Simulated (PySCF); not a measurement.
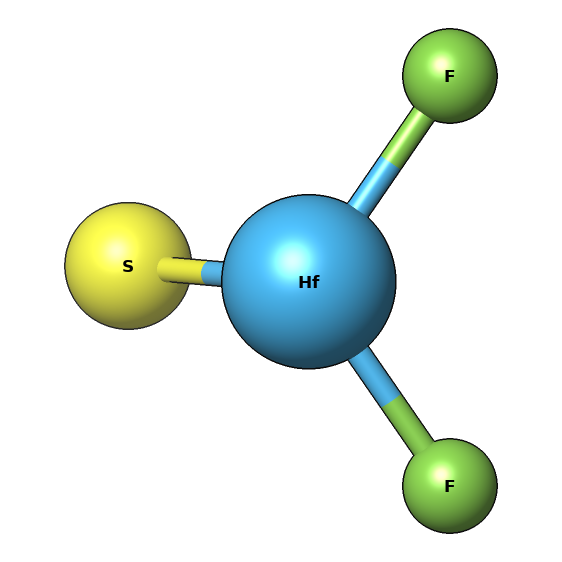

Ball-and-stick drawing of a structure.

Charge 0, singlet. The geometry was computed by an optimisation with PBE/def2-SVP with core potentials.

What is the molecular formula?

HfSF₂, 4 atoms: 1 hafnium, 1 sulfur and 2 fluorine.

How many bonds of each kind are drawn?

2 F–Hf, 1 Hf–S. Sticks follow a distance rule.

How many atoms are distinct by symmetry?

3: 1 Hf, 1 S, 2 F.

Give the symmetry (Schoenflies symbol).

Cs.

The search tried a few shapes and spins; others may lie lower.

Time and hardware: the calculation behind this (4 atoms in its input) took 41 s on 4 threads (processor not recorded).
